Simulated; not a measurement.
**Ligand exchange: C3H10Ge + C2H5Cl → C2H7ClGe + C3H8**

Species: C3H10Ge `C[CH2][GeH2][CH3]`, singlet; C2H5Cl `CCCl`, singlet; C2H7ClGe `C[CH2][GeH2][Cl]`, singlet; C3H8 (propane) `CCC`, singlet. The partners trade CH3 for Cl: Ge–CH3 and C–Cl bonds give way to Ge–Cl and C–CH3.

Shapes, held fixed at every level: PBE0-D4/def2-TZVP. Flexible molecules stand in one conformer, not always the lowest. Programs: an electronic-structure code. The zero-point and thermal change to 298 K, harmonic and unscaled (PBE0-D4/def2-TZVP), is +4.2 kJ/mol.

```tsv
level	kind	ΔH(298 K) (kJ/mol)	less CCSD(T)/def2-TZVPP
HF/def2-SVP	Hartree–Fock	-128.4	-25.9
HF/def2-TZVPP	Hartree–Fock	-118.9	-16.4
SPW92/def2-TZVPP	LDA	-100.2	+2.3
B2PLYP/def2-TZVPP	double hybrid	-105.6	-3.1
MP2/def2-SVP	perturbation theory	-118.7	-16.2
CCSD/def2-SVP	coupled cluster or CI	-118.8	-16.3
CCSD/def2-TZVPP	coupled cluster or CI	-104.8	-2.3
CCSD(T)/def2-TZVPP	coupled cluster or CI	-102.5	0.0
```

The highest level, CCSD(T)/def2-TZVPP, gives ΔH(298 K) = -102.5 kJ/mol; the levels span -128.4 to -100.2. The column of differences is taken from that level and isn't an error. No measured value is set beside it here. Relativity is left out for Ge. Outer-core shells of Ge are correlated, in sets that cover them unevenly.

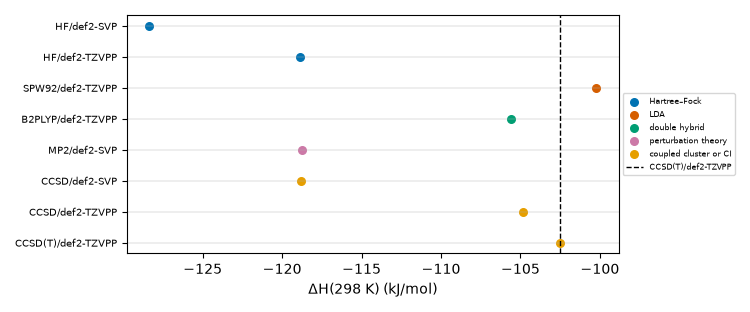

The values of the table, level by level.

Cost: 20 timed runs behind this (inputs of 8 to 14 atoms) took 0.95 s to 2.5 min of wall time each (median 4.6 s), on 2 to 4 threads of Arm Neoverse V1 (where recorded). Among them: CCSD(T)/def2-SVP single point (4 runs), 1.2 to 6 s each; PBE0-D4/def2-TZVP vibrational analysis (4 runs), 66 s to 2.5 min each. The times give a sense of scale, and aren't a controlled comparison. Some hosts were shared with other jobs. The program was a development build.
